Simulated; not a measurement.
# Changing one interface of Ag/SiC/Ag, part 3 of 7

The clean Ag/SiC/Ag junction against two with a changed interface. Both electrodes are Ag fcc(111); the barrier is SiC wurtzite(0001) (whole bilayers). In the first transport cell, after relaxation, the nearest pair of electrode and barrier is Ag–C at 2.20 Å, along the normal, at the lower face and Ag–Si at 2.84 Å, at a slant, at the upper one. Added layers are forced onto the same net, whatever their own spacing. All share a net of side 2.934 Å, which strains the lower electrode by +0.0 % and the barrier by -5.1 %, against typed lattice constants near PBE's. The first steps treat the bulk electrodes alone.

PBE DFT, plane waves, PAW files (the session's first sound run).

So far. Step 3 (Relaxation, 16 atoms, spin none, start network): The largest force component on a free atom ends at 0.017 eV/Å. The work functions of the outer faces are 4.41 and 4.44 eV.

**4. The open system: T(E), inserted clean, atomic planes in the barrier 8**

This step: PBE DFT, plane waves, PAW files; ballistic transmission by layer matching between semi-infinite leads.

System of this step: Ag/SiC/Ag. The cell holds 24 atoms: 16 Ag, 4 C and 4 Si. Cell: a = 2.934 Å, b = 2.934 Å, c = 60.379 Å, α = 90.0°, β = 90.0°, γ = 120.0°. Regions: left electrode, 8 atoms (8 Ag); barrier, 8 atoms (4 C and 4 Si); right electrode, 8 atoms (8 Ag). Vacuum lies along c.

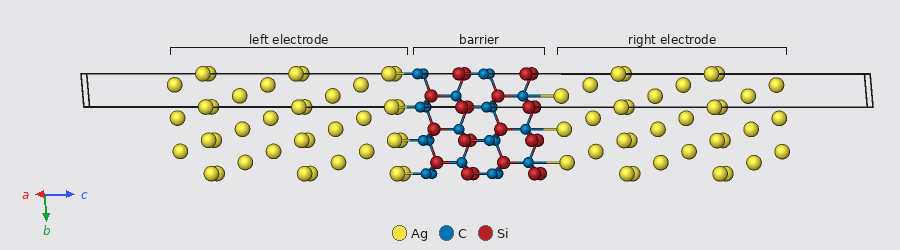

The cell of this step (silver yellow, carbon blue, silicon red). Bonds to atoms that aren't drawn are left out. 1×3×1 cells are drawn. Some periodic images of atoms are drawn too.

The relaxed core is set between ideal electrode layers (this cell holds 8 atomic planes between the electrodes; where that differs from the relaxed slab, whole periods were copied in or cut out without a new relaxation), which the solver continues as semi-infinite leads. A wide energy window on a coarse mesh (18×18) shows where the Fermi level lies against the barrier's bands; the projected density of states shows how far the metals' states reach in.

Contents of input.yaml:

```yaml
crystal:
  lattice:
    - [2.934, 0.0, 0.0]
    - [-1.467, 2.5409185347, 0.0]
    - [0.0, 0.0, 60.3786733137]
  atoms:
    - { symbol: Ag, position: [0.66666667, 0.33333333, 0.1159349753] }
    - { symbol: Ag, position: [0.0, 0.0, 0.155562408] }
    - { symbol: Ag, position: [0.33333333, 0.66666667, 0.1951898408] }
    - { symbol: Ag, position: [0.66666667, 0.33333333, 0.2348172735] }
    - { symbol: Ag, position: [0.0, 0.0, 0.2744447062] }
    - { symbol: Ag, position: [0.33333333, 0.66666667, 0.314072139] }
    - { symbol: Ag, position: [0.66666667, 0.33333333, 0.3536995717] }
    - { symbol: Ag, position: [0.0, 0.0, 0.3930489162] }
    - { symbol: C, position: [0.0, 0.0, 0.4295263385] }
    - { symbol: Si, position: [0.33333333, 0.66666667, 0.439623282] }
    - { symbol: C, position: [0.33333333, 0.66666667, 0.4715209705] }
    - { symbol: Si, position: [0.0, 0.0, 0.4823770978] }
    - { symbol: C, position: [0.0, 0.0, 0.5140248852] }
    - { symbol: Si, position: [0.33333333, 0.66666667, 0.5249207826] }
    - { symbol: C, position: [0.33333333, 0.66666667, 0.5566128411] }
    - { symbol: Si, position: [0.0, 0.0, 0.5681338279] }
    - { symbol: Ag, position: [0.33333333, 0.66666667, 0.6058746953] }
    - { symbol: Ag, position: [0.66666667, 0.33333333, 0.6463004283] }
    - { symbol: Ag, position: [0.0, 0.0, 0.685927861] }
    - { symbol: Ag, position: [0.33333333, 0.66666667, 0.7255552938] }
    - { symbol: Ag, position: [0.66666667, 0.33333333, 0.7651827265] }
    - { symbol: Ag, position: [0.0, 0.0, 0.8048101592] }
    - { symbol: Ag, position: [0.33333333, 0.66666667, 0.844437592] }
    - { symbol: Ag, position: [0.66666667, 0.33333333, 0.8840650247] }
kpoints:
  mp_grid: { grid: [12, 12, 1] }
scf:
  occupations: { method: fermi_dirac, width: 0.1 }
  max_iter: 150
hamiltonian:
  xc: pbe
output:
  transmission:
    kmesh: [18, 18]
    e_range: [-2.5, 2.5]
    de: 0.1
    leads: [[3, 4], [20, 21]]
  dos: { projected: true, e_range: [-6, 5], de: 0.05 }
  write_potential: true
  write_density: true
  volumetric_format: npy
```

Command:

```
$ dft run input.yaml --threads 4 --pin off --max-ram 12288MiB --backend cpu --events-out ev --progress --plain --runs-dir out
```

Numbers of over 12 decimals in the logs are rounded to 6 here.

What it wrote:

```text
[...]
Crystal: 24 atoms, lattice volume = 450.126 Å³
Basis set: ecut = 420 eV, 8697 PW (Γ)
Bands: 202, of which v1, the nominal top of the filled ones, is band 168 counted from 1 (167 counted from 0)
Symmetry: 6 space group operations
[...]
k-points: 19 of 144 (time reversal used)
[...]
SCF iter   1: F=—  HF=-124994.111639 eV  |F-HF|=—  |Δ(HF+E_count)|=         —  Δρ=5.28e-3  dr2=2.52e1  ethr=1.77e-3  ⟨swp⟩=6.3  Hψ=14957  notcnv=0  defer=123
[...]
SCF iter  12: F=-124993.809822 eV  HF=-124993.809822 eV  |F-HF|=1.91e-8  |Δ(HF+E_count)|=   9.17e-9  Δρ=7.89e-7  dr2=2.03e-8  ethr=2.98e-11  ⟨swp⟩=11.8  Hψ=13984  notcnv=0
SCF 1 converged in 12 iterations: F = -124993.809822 eV  dr2 = 2.03e-8
[...]
transmission: 175 of 1739 steps passed
transmission: 351 of 1739 steps passed
[...]
transmission: 1739 of 1739 steps passed
WARN: The output density's exchange-correlation potential varies sharply where the density is thin. Do not read a vacuum level from v_tot or v_xc, or from such a field of the output density. On a cell that repeats whose density bears no net charge and no dipole along the vacuum's axis use v_es (v_loc + v_h of the components); under efield.dipole_correction with no amplitude use v_es + v_field, which holds any externa [...]
SCF converged after 12 iterations
Free energy (F): -124993.809822 eV
[...]
Internal energy: -124993.608178 eV  (E = F + TS)
E sigma→0 (E₀):  -124993.709000 eV
Entropy (-TS):   -0.201644 eV (-8.402 meV/atom)
Fermi energy:    11.347446 eV
[...]
--- Band table (eV; the first three rows and the last of 19) ---
  k-point 0: bands = [... 164 lower, 9.8590, 10.2327, 10.2327, 10.3380, 10.6517, 10.6517, 10.7965, 11.0437, ... 30 higher]
  k-point 1: bands = [... 164 lower, 9.7476, 10.0190, 10.0387, 10.1884, 10.4729, 10.4858, 10.7698, 10.8964, ... 30 higher]
  k-point 2: bands = [... 164 lower, 9.5276, 9.6166, 9.7528, 10.0364, 10.0791, 10.5048, 10.5222, 10.7787, ... 30 higher]
  k-point 18: bands = [... 164 lower, 14.4687, 14.4691, 14.4930, 14.5249, 14.5489, 14.6137, 14.7065, 14.7204, ... 30 higher]
--- Transmission ---
  basis      : 61 plane waves across, 47 finite elements along
  points     : 37, standing for a mesh of 18 x 18
  energies   : 51 from -2.500000 to 2.500000 eV about the Fermi level, 0.100000 eV apart; the leads are filled to 0.000000 eV, and channels, transmission and decay are at 0.000000 eV
  crystal 0  : Ag1, at the sites [3, 4], period 2.3927 Å, over 16.75 Å; its Hamiltonian steps by up to 37.8 meV: too much for a lead, lay more layers or, if its atoms are ordered, name the step of that order
    offset         : up to 0.0000 Å between an atom of the period and one for which it stands
    channels       : 8.055556e-1 a spin
    conductance    : none, the energies end too early or step too widely for 300 K: set another output.transmission.e_range or a lower de, or, where they end at an eighth of basis.ecutwfc, a higher one
    slowest decay  : 0.0205 /Å at (0.0556, 0.0000)
[...]
channels       : 8.240741e-1 a spin
[...]
slowest decay  : 0.0792 /Å at (0.0000, 0.0000)
  junction   : crystal 0 to crystal 1, 14.68 to 44.31 Å
    transmission   : 2.914016e-2 a spin
[...]
```

It took 3 min on 4 threads of Arm Neoverse V1, shared host; peak memory 3.1 GiB.

Numbers from this step:

- free energy: -124993.8098 eV
- Fermi energy: 11.35 eV
- level to which the leads are filled: 0 eV from the Fermi level
- transmission at the Fermi level (a spin, zone mean): 0.02914
- channels of the lower lead: 0.8056
- channels of the upper lead: 0.8241
- potential step in the lower lead: 37.8 meV
- potential step in the upper lead: 35.6 meV

One spin. Table of transmission, zone mean by energy, zero at the Fermi level:

```
energy (eV)  transmission, zone mean
      -2.50                    0.287
      -2.20                    0.237
      -1.90                    0.258
      -1.80                    0.295
      -1.60                    0.197
      -1.30                    0.217
      -1.00                    0.130
      -0.70                    0.147
      -0.40                   0.0806
      -0.10                   0.0407
       0.00                   0.0291
       0.10                   0.0278
       0.40                   0.0104
       0.70                  0.00594
       1.00                  0.00417
       1.30                  0.00340
       1.60                  0.00314
       1.90                  0.00559
       2.20                  0.00730
       2.50                   0.0138
```

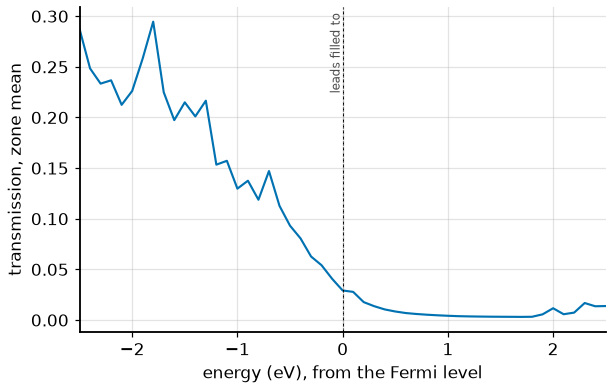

Transmission, zone mean, plotted against energy.

One spin. Table of open channels, zone mean by energy, zero at the Fermi level:

| energy (eV) | lower lead | upper lead |
| --- | --- | --- |
| -2.50 | 0.392 | 0.392 |
| -2.20 | 0.503 | 0.503 |
| -1.90 | 0.522 | 0.522 |
| -1.60 | 0.522 | 0.522 |
| -1.30 | 0.651 | 0.651 |
| -1.00 | 0.670 | 0.670 |
| -0.70 | 0.670 | 0.670 |
| -0.40 | 0.781 | 0.781 |
| -0.10 | 0.824 | 0.824 |
| 0.00 | 0.806 | 0.824 |
| 0.10 | 0.806 | 0.806 |
| 0.40 | 0.824 | 0.806 |
| 0.70 | 0.880 | 0.880 |
| 1.00 | 0.880 | 0.880 |
| 1.30 | 0.843 | 0.843 |
| 1.60 | 0.824 | 0.824 |
| 1.90 | 0.852 | 0.852 |
| 2.20 | 0.778 | 0.778 |
| 2.50 | 0.741 | 0.741 |

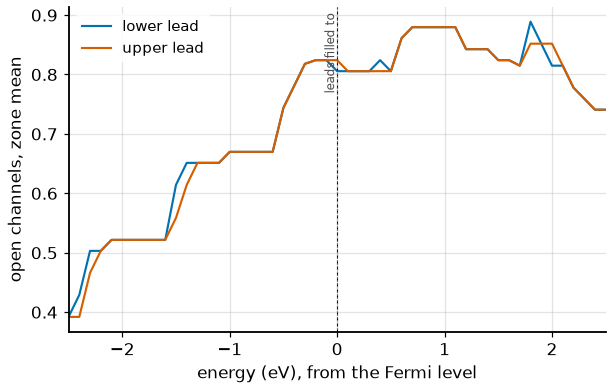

Open channels, zone mean against energy.

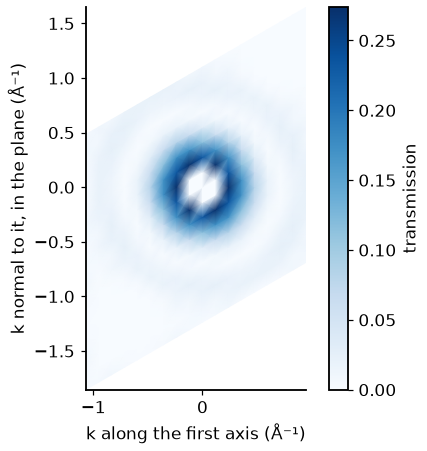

Transmission over k1 and k2. At 0.0000 eV from the Fermi level.

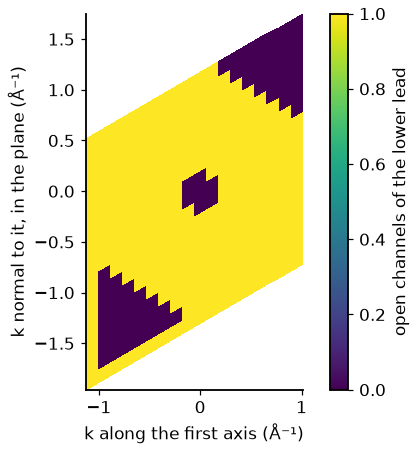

Open channels of the lower lead over k1 and k2. At 0.0000 eV from the Fermi level.

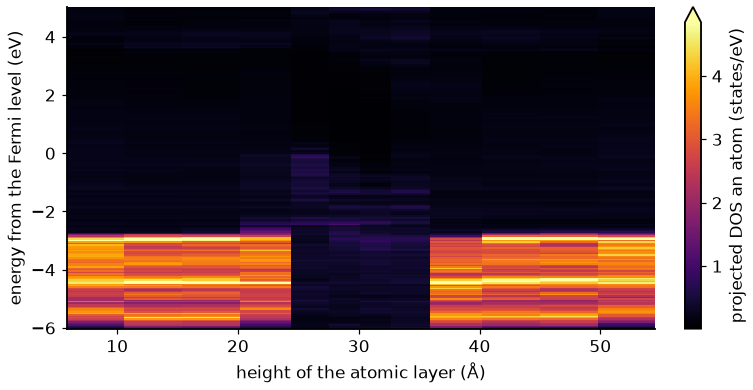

Projected DOS an atom over height of the atomic layer and energy from the Fermi level. Layers: Ag Ag Ag Ag Ag Ag Ag Ag C Si C Si C Si C Si Ag Ag Ag Ag Ag Ag Ag Ag; projections on atoms miss part of the total, and the computed bands can run out at the top of the range; a column is the mean of 2 neighbouring layers, the last of those left over.

At the Fermi level the transmission is 0.029, as a zone mean for one spin on this coarse mesh. At the Fermi level the layers of this cell's barrier hold from 0.021 to 0.47 states an eV and atom. In the worse lead the potential repeats within 38 meV, which the program flags as too much for a lead, so G carries that doubt.

**5. Conductance on a fine mesh, inserted clean, atomic planes in the barrier 8**

The conductance needs T(E) within ten thermal energies of the Fermi level, on steps under 1.5 kT, and a finer mesh (36×36), since the current can rest on few wavevectors.

Edit input.yaml of step 4 so:

```diff
@@ -39,9 +39,5 @@
   transmission:
-    kmesh: [18, 18]
-    e_range: [-2.5, 2.5]
-    de: 0.1
+    kmesh: [36, 36]
+    e_range: [-0.26, 0.27]
+    de: 0.0375
     leads: [[3, 4], [20, 21]]
-  dos: { projected: true, e_range: [-6, 5], de: 0.05 }
-  write_potential: true
-  write_density: true
-  volumetric_format: npy
```

What it wrote:

```text
[...]
Crystal: 24 atoms, lattice volume = 450.126 Å³
Basis set: ecut = 420 eV, 8697 PW (Γ)
Bands: 202, of which v1, the nominal top of the filled ones, is band 168 counted from 1 (167 counted from 0)
Symmetry: 6 space group operations
[...]
k-points: 19 of 144 (time reversal used)
[...]
SCF iter   1: F=—  HF=-124994.111639 eV  |F-HF|=—  |Δ(HF+E_count)|=         —  Δρ=5.28e-3  dr2=2.52e1  ethr=1.77e-3  ⟨swp⟩=6.3  Hψ=14957  notcnv=0  defer=123
[...]
SCF iter  12: F=-124993.809822 eV  HF=-124993.809822 eV  |F-HF|=1.91e-8  |Δ(HF+E_count)|=   9.17e-9  Δρ=7.89e-7  dr2=2.03e-8  ethr=2.98e-11  ⟨swp⟩=11.8  Hψ=13984  notcnv=0
SCF 1 converged in 12 iterations: F = -124993.809822 eV  dr2 = 2.03e-8
[...]
transmission: 550 of 5461 steps passed
transmission: 1093 of 5461 steps passed
[...]
transmission: 5461 of 5461 steps passed
SCF converged after 12 iterations
Free energy (F): -124993.809822 eV
[...]
Internal energy: -124993.608178 eV  (E = F + TS)
E sigma→0 (E₀):  -124993.709000 eV
Entropy (-TS):   -0.201644 eV (-8.402 meV/atom)
Fermi energy:    11.347446 eV
[...]
--- Band table (eV; the first three rows and the last of 19) ---
  k-point 0: bands = [... 164 lower, 9.8590, 10.2327, 10.2327, 10.3380, 10.6517, 10.6517, 10.7965, 11.0437, ... 30 higher]
  k-point 1: bands = [... 164 lower, 9.7476, 10.0190, 10.0387, 10.1884, 10.4729, 10.4858, 10.7698, 10.8964, ... 30 higher]
  k-point 2: bands = [... 164 lower, 9.5276, 9.6166, 9.7528, 10.0364, 10.0791, 10.5048, 10.5222, 10.7787, ... 30 higher]
  k-point 18: bands = [... 164 lower, 14.4687, 14.4691, 14.4930, 14.5249, 14.5489, 14.6137, 14.7065, 14.7204, ... 30 higher]
--- Transmission ---
  basis      : 61 plane waves across, 43 finite elements along
  points     : 127, standing for a mesh of 36 x 36
  filling    : by the input's occupations and mesh, since the crystals that have channels conduct as metals do. If one of these is a semiconductor, that mesh has misplaced its level
[...]
filled         : 46.0 meV under the level at which it is neutral
    channels       : 8.078704e-1 a spin
    conductance    : 8.3805e14 S/m² at 300 K; may be off by some 0.0 % by where its bands' edges are placed, 1.6 % from the k-mesh, 1.9 % from the distance to neutral
    slowest decay  : 0.0220 /Å at (0.0556, 0.0000)
[...]
filled         : 71.0 meV under the level at which it is neutral
    channels       : 8.032407e-1 a spin
[...]
slowest decay  : 0.0385 /Å at (0.0278, 0.0278)
  junction   : crystal 0 to crystal 1, 14.68 to 44.31 Å
    transmission   : 3.316291e-2 a spin
    conductance    : 3.4456e13 S/m² at 300 K (3.0885e13 on every other point, 3.4532e13 on every other energy)
    error estimate : 0.2 % from the energy spacing and 0.0 % from band edges of the leads and from resonances (wavevectors taken as independent; lower de), 13.7 % from the k-mesh, 36.5 % from the steps of its leads' Hamiltonians or their offsets (lay more layers), 22.0 % from the distance to neutral
    resistance     : 2.7824e-2 Ω µm² beyond half of each lead's own
```

The job ended after 3 min (4 threads; peak memory 2.6 GiB; 11 min of CPU time).

This step gave:

```yaml
transmission_at_the_fermi_level_a_spin_zone_mean: 0.03316
channels_of_the_lower_lead: 0.8079
channels_of_the_upper_lead: 0.8032
ballistic_conductance_of_the_lower_lead: 8.38e14 S/m²
ballistic_conductance_of_the_upper_lead: 8.30e14 S/m²
junction_conductance: 3.45e13 S/m²
error_estimates_by_source_in_the_log_s_order: 0.2, 0, 13.7, 36.5, 22 %
resistance_area_product_beyond_the_leads: 0.02782 Ω um²
```

One spin. Transmission, zone mean against energy, zero at the Fermi level:

```csv
energy (eV),"transmission, zone mean"
-0.260,0.0617
-0.223,0.0527
-0.185,0.0472
-0.147,0.0490
-0.110,0.0396
-0.072,0.0374
-0.035,0.0381
0.003,0.0332
0.040,0.0281
0.077,0.0246
0.115,0.0222
0.152,0.0195
0.190,0.0177
0.228,0.0161
0.265,0.0146
```

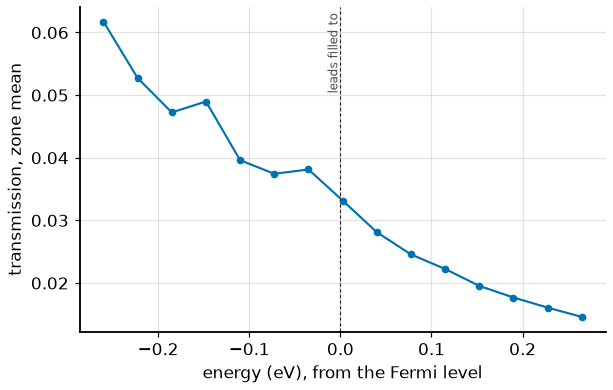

Transmission, zone mean against energy.

One spin. Table of open channels, zone mean by energy, zero at the Fermi level:

| energy (eV) | lower lead | upper lead |
| --- | --- | --- |
| -0.260 | 0.789 | 0.790 |
| -0.223 | 0.789 | 0.789 |
| -0.185 | 0.785 | 0.789 |
| -0.147 | 0.785 | 0.785 |
| -0.110 | 0.785 | 0.785 |
| -0.072 | 0.785 | 0.785 |
| -0.035 | 0.794 | 0.785 |
| 0.003 | 0.808 | 0.803 |
| 0.040 | 0.817 | 0.808 |
| 0.077 | 0.836 | 0.826 |
| 0.115 | 0.845 | 0.845 |
| 0.152 | 0.845 | 0.845 |
| 0.190 | 0.836 | 0.836 |
| 0.228 | 0.836 | 0.836 |
| 0.265 | 0.831 | 0.836 |

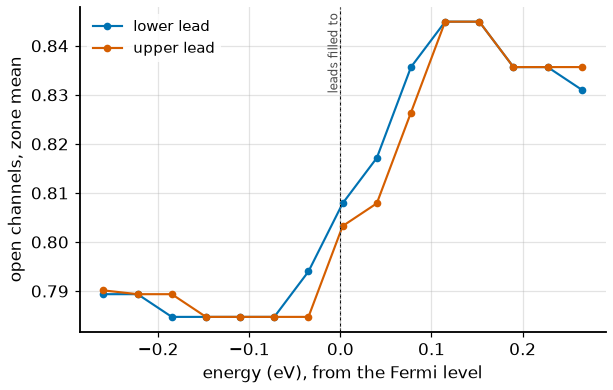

Open channels, zone mean against energy.

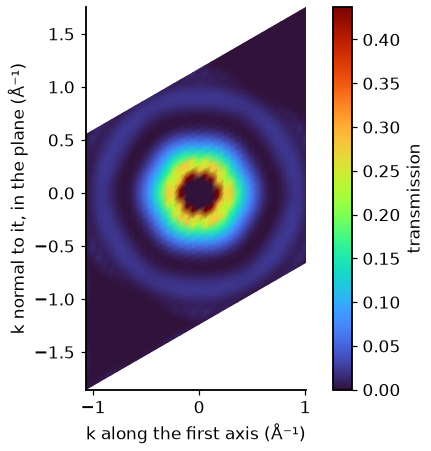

Transmission over k1 and k2. At 0.0025 eV from the Fermi level.

G = 3.4e13 S/m² (1/G = 0.0290 Ω µm²). The largest error estimate is 36 %, from the leads' potential steps. In the worse lead the potential repeats within 38 meV, which the program flags as too much for a lead, so G carries that doubt. By hand, Landauer's formula with T at one energy: G = (e²/h) ΣT / A = 3.874e-5 S × 0.0663 / 7.455 Å² = 3.4e13 S/m², with T summed over both spins. The printed value averages T over the Fermi window and is 1.00 times this.

[end of part 3 of 7]

[Logs are printed without paths, hosts, clocks, repeated set-up lines and the standing remarks that a program may print on its own settings, such as how far it seeks lower states.]

[Hosts, paths, dates, database ids (printed as entryN), source tags and the programs' standing remarks are cut or masked in the printed files.]
